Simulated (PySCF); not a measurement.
Run report: CH6NOPSi, geometry relaxation

The run: geometry relaxation of CH6NOPSi. Method and program: PBE0-D3(BJ)/def2-SVP geometry optimisation, gas phase (PySCF 2.14.0).

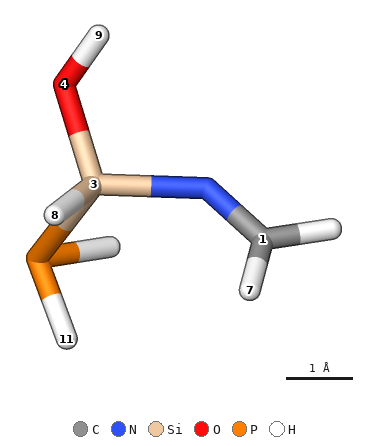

Fig. 1: The input geometry (stick view, seen at an oblique angle; atoms are numbered from 1 in the order of the input).

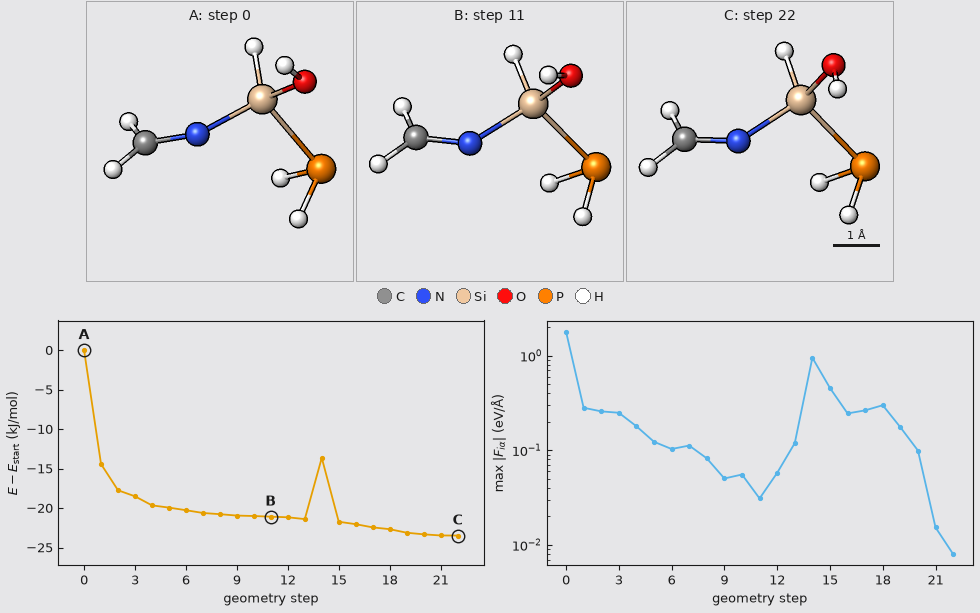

Fig. 2: Frames of the relaxation (ball-and-stick view, seen at a tilt) above the curves, on which the letters mark them (steps are counted from 0).

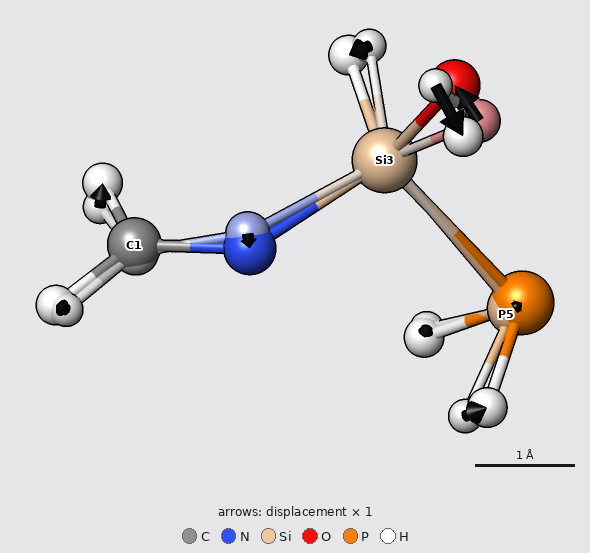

Fig. 3: Start (faint) and end (solid) with the displacements as black arrows, at true length (ball-and-stick view, seen at a tilt). The two geometries are laid on each other by the best rigid fit. After 22 geometry steps the energy has fallen by 23.5 kJ/mol. Largest force component: 1.8 eV/Å at the start, 0.008 eV/Å at the end. The largest move after the best rigid fit is that of H9, 0.59 Å. Largest moves by element: H 0.59 Å, O 0.44 Å, N 0.15 Å, P 0.10 Å, C 0.08 Å, Si 0.05 Å. Among the contacts that change: P5–H11 1.378 → 1.431 Å, Si3–H8 1.450 → 1.494 Å, O4–H9 0.991 → 0.962 Å, Si3–O4 1.631 → 1.658 Å. Among the angles that change: O4–Si3–P5 101.5° → 112.2°, C1–N2–Si3 133.6° → 126.2°, O4–Si3–H8 110.9° → 106.2°. (Atoms are counted from 1 in the order of the input.)

The input and output of the run follow.

**The input**
```
{"job": {"xc": "PBE0", "basis": "def2-SVP", "d3": "d3bj", "grid": 1, "shake": 0.01, "kind": "geom"}, "charge": 0, "multiplicity": 1}
C     -1.486050    -1.175300     0.649160
N     -0.817050    -0.115990     0.642480
Si     0.127820     0.685910    -0.557860
O      0.272150     2.249790    -0.119450
P      2.269490    -0.020750    -0.418110
H     -1.940370    -1.491180     1.579310
H     -1.722100    -1.756340    -0.237320
H     -0.326140     0.572160    -1.930070
H     -0.521190     2.710140     0.256510
H      2.196980    -0.375550     0.937180
H      1.984570    -1.308710    -0.817500
```

The first line tells a small driver script what to run in PySCF; the rest is the geometry in Å.

Run as:
```bash
OMP_NUM_THREADS=1 python <driver script> task.json out
```

**Output**
```
step   0  E = -801.79797454  max force = 0.034965
step   1  E = -801.80347066  max force = 0.005483
step   2  E = -801.80473515  max force = 0.005019
step   3  E = -801.80502703  max force = 0.004851
step   4  E = -801.80546295  max force = 0.003494
step   5  E = -801.80557179  max force = 0.002393
step   6  E = -801.80569692  max force = 0.002008
step   7  E = -801.80583049  max force = 0.002184
step   8  E = -801.80588882  max force = 0.001601
step   9  E = -801.80595583  max force = 0.000981
step  10  E = -801.80597742  max force = 0.001079
step  11  E = -801.80600912  max force = 0.000602
step  12  E = -801.80603854  max force = 0.001125
step  13  E = -801.80612581  max force = 0.002318
step  14  E = -801.80317126  max force = 0.018514
step  15  E = -801.80625380  max force = 0.008866
step  16  E = -801.80637089  max force = 0.004773
step  17  E = -801.80652609  max force = 0.005144
step  18  E = -801.80661203  max force = 0.005830
step  19  E = -801.80678286  max force = 0.003414
step  20  E = -801.80686090  max force = 0.001935
step  21  E = -801.80691572  max force = 0.000297
step  22  E = -801.80692019  max force = 0.000155
optimisation converged
```

**Trajectory as extended XYZ (Å, eV, eV/Å), 9 of the 23 frames kept, from step=0 to step=22**
```
11
Properties=species:S:1:pos:R:3:forces:R:3 step=0 energy=-21818.03420
C    -1.4861   -1.1753    0.6492   -0.2059   0.6053  -0.0333
N    -0.8171   -0.1160    0.6425    0.2742   0.2213   0.2318
Si    0.1278    0.6859   -0.5579    0.9798  -0.4221   0.5647
O     0.2722    2.2498   -0.1195   -1.2453   1.7980   0.7557
P     2.2695   -0.0208   -0.4181    0.2626   1.0276  -0.2761
H    -1.9404   -1.4912    1.5793   -0.3657  -0.5248   0.6472
H    -1.7221   -1.7563   -0.2373   -0.0781  -0.6405  -0.6072
H    -0.3261    0.5722   -1.9301   -0.4382  -0.2126  -0.8372
H    -0.5212    2.7101    0.2565    1.1588  -0.7219  -0.5526
H     2.1970   -0.3755    0.9372   -0.1002   0.0136   0.5859
H     1.9846   -1.3087   -0.8175   -0.2419  -1.1440  -0.4790
11
Properties=species:S:1:pos:R:3:forces:R:3 step=3 energy=-21818.22610
C    -1.4566   -1.1798    0.6040   -0.0897   0.0991   0.2495
N    -0.7791   -0.1225    0.7102    0.0161   0.0794  -0.0806
Si    0.1659    0.7059   -0.5062    0.1086   0.2031   0.0227
O     0.1940    2.3229   -0.1110   -0.0407  -0.1656  -0.0802
P     2.3011    0.0120   -0.4793    0.0427   0.1051  -0.0784
H    -2.0095   -1.5367    1.4932   -0.0499  -0.2174  -0.0843
H    -1.5651   -1.8001   -0.3133    0.0285   0.0660  -0.0048
H    -0.4018    0.4754   -1.8738   -0.0035   0.0151  -0.0063
H    -0.5727    2.6492    0.3698   -0.0118  -0.0191   0.0206
H     2.2713   -0.2452    0.9236   -0.0166  -0.0225   0.0454
H     1.8909   -1.3064   -0.8328    0.0163  -0.1432  -0.0037
11
Properties=species:S:1:pos:R:3:forces:R:3 step=6 energy=-21818.24433
C    -1.4758   -1.1501    0.5994   -0.0070  -0.0383  -0.0467
N    -0.7547   -0.1282    0.7645    0.0468  -0.0028   0.0622
Si    0.1645    0.6893   -0.4888   -0.0277  -0.0743  -0.0505
O     0.1733    2.3065   -0.1350    0.0101   0.1033  -0.0061
P     2.3096    0.0132   -0.5050   -0.0085  -0.0358   0.0259
H    -1.9921   -1.6234    1.4564   -0.0093   0.0270   0.0008
H    -1.6447   -1.6526   -0.3791   -0.0125   0.0047   0.0017
H    -0.4358    0.4217   -1.8376    0.0111  -0.0069   0.0050
H    -0.5654    2.6318    0.3880   -0.0044  -0.0238   0.0192
H     2.3205   -0.1926    0.9099    0.0065   0.0102  -0.0132
H     1.9389   -1.3410   -0.7885   -0.0051   0.0370   0.0017
11
Properties=species:S:1:pos:R:3:forces:R:3 step=8 energy=-21818.24955
C    -1.4990   -1.1279    0.5860   -0.0457   0.0476   0.0436
N    -0.7054   -0.1677    0.7980    0.0268  -0.0230  -0.0823
Si    0.1747    0.6609   -0.4825    0.0075  -0.0557   0.0246
O     0.1470    2.2837   -0.1439   -0.0291   0.0471  -0.0064
P     2.3315    0.0275   -0.5280    0.0140  -0.0007   0.0066
H    -2.0142   -1.6269    1.4286    0.0083  -0.0141  -0.0034
H    -1.7478   -1.5339   -0.4197    0.0157  -0.0065   0.0045
H    -0.4440    0.3591   -1.8158    0.0032   0.0009   0.0058
H    -0.5667    2.5729    0.4330    0.0108  -0.0024   0.0111
H     2.3816   -0.1334    0.8911   -0.0032   0.0025  -0.0022
H     1.9808   -1.3396   -0.7626   -0.0083   0.0041  -0.0017
11
Properties=species:S:1:pos:R:3:forces:R:3 step=11 energy=-21818.25283
C    -1.5259   -1.1122    0.5935    0.0239  -0.0302  -0.0155
N    -0.6667   -0.2060    0.7803   -0.0178   0.0187   0.0304
Si    0.1888    0.6381   -0.5007   -0.0048   0.0310  -0.0027
O     0.0928    2.2613   -0.1606   -0.0111  -0.0224  -0.0299
P     2.3620    0.0627   -0.5381   -0.0093  -0.0075   0.0039
H    -2.0236   -1.6033    1.4512   -0.0027   0.0060   0.0026
H    -1.8408   -1.4860   -0.4059   -0.0071   0.0032   0.0007
H    -0.4168    0.3225   -1.8360    0.0071   0.0067  -0.0054
H    -0.5753    2.5019    0.4886    0.0117  -0.0050   0.0173
H     2.4055   -0.0925    0.8819    0.0032  -0.0011   0.0000
H     2.0384   -1.3117   -0.7699    0.0070   0.0007  -0.0014
11
Properties=species:S:1:pos:R:3:forces:R:3 step=14 energy=-21818.17561
C    -1.4549   -1.3064    0.7301   -0.0849  -0.1529  -0.1129
N    -0.6747   -0.3249    0.6597    0.0322  -0.1550   0.2050
Si    0.0215    0.6333   -0.6030    0.2469  -0.6600  -0.2158
O    -0.5038    2.1420   -0.2604    0.0552   0.9521  -0.0982
P     2.2710    0.3586   -0.5021    0.0463  -0.0072   0.1353
H    -1.8030   -1.6820    1.7124    0.0381  -0.0273  -0.0225
H    -1.8518   -1.8584   -0.1493   -0.0247   0.0091   0.0058
H    -0.3796    0.4047   -2.0228   -0.1323  -0.1528   0.0545
H    -0.0763    2.6077    0.4617   -0.0647   0.0256   0.1145
H     2.2404    0.0108    0.8872    0.0228   0.0415  -0.0606
H     2.2494   -1.0106   -0.9291   -0.1349   0.1271  -0.0052
11
Properties=species:S:1:pos:R:3:forces:R:3 step=16 energy=-21818.26267
C    -1.4943   -1.1696    0.6313   -0.0392  -0.0352  -0.0455
N    -0.6888   -0.2045    0.7259   -0.0022   0.0472   0.0748
Si    0.1321    0.6507   -0.5614    0.0822  -0.2171  -0.0553
O    -0.0815    2.2603   -0.2603   -0.0762   0.2455  -0.0715
P     2.3304    0.1478   -0.5284    0.0160  -0.0456   0.0213
H    -1.9532   -1.6114    1.5366    0.0127  -0.0068  -0.0066
H    -1.8054   -1.6407   -0.3271    0.0084   0.0036   0.0095
H    -0.3982    0.3335   -1.9256   -0.0115   0.0200   0.0307
H    -0.4289    2.4881    0.6066    0.0230  -0.0500   0.0488
H     2.3356   -0.0426    0.8889    0.0058   0.0128  -0.0107
H     2.0905   -1.2369   -0.8023   -0.0190   0.0257   0.0044
11
Properties=species:S:1:pos:R:3:forces:R:3 step=19 energy=-21818.27388
C    -1.4635   -1.2303    0.6430   -0.0206  -0.0198  -0.0284
N    -0.6706   -0.2538    0.7328   -0.0192   0.0132   0.0454
Si    0.0805    0.6444   -0.5665    0.0838  -0.1444  -0.0301
O    -0.2541    2.2421   -0.3059   -0.0516   0.1755  -0.0507
P     2.3022    0.2301   -0.5260    0.0221  -0.0112   0.0033
H    -1.8748   -1.7078    1.5528    0.0032  -0.0056  -0.0050
H    -1.8076   -1.6767   -0.3155    0.0081  -0.0061   0.0045
H    -0.4314    0.3168   -1.9323   -0.0227   0.0046   0.0276
H    -0.2712    2.5342    0.6101    0.0233  -0.0282   0.0313
H     2.3186    0.0373    0.8907   -0.0040   0.0071  -0.0037
H     2.1103   -1.1616   -0.7992   -0.0224   0.0150   0.0057
11
Properties=species:S:1:pos:R:3:forces:R:3 step=22 energy=-21818.27762
C    -1.4307   -1.2598    0.6319    0.0021   0.0011   0.0012
N    -0.6842   -0.2495    0.7536   -0.0066   0.0004  -0.0009
Si    0.0559    0.6538   -0.5530    0.0024   0.0004  -0.0080
O    -0.2863    2.2593   -0.3169   -0.0014  -0.0009   0.0046
P     2.2788    0.2418   -0.5272   -0.0028  -0.0037  -0.0031
H    -1.8432   -1.7672    1.5246   -0.0012   0.0015   0.0000
H    -1.7275   -1.7111   -0.3401   -0.0008   0.0005   0.0008
H    -0.4815    0.3076   -1.9029    0.0014   0.0001   0.0006
H    -0.2077    2.5747    0.5889    0.0043  -0.0018  -0.0007
H     2.3028    0.0770    0.8929    0.0001   0.0035   0.0013
H     2.0621   -1.1520   -0.7675    0.0025  -0.0012   0.0043
```

**Summary**

```csv
quantity,value
outcome,converged
total energy,−801.806920 hartree
dipole moment,2.19 D
point group,C1
hardware,"1 CPU thread, shared host"
wall time,100 s
peak memory,0.45 GiB
```

Hardware used: one thread of Arm Neoverse V2. The machine was shared with other jobs.
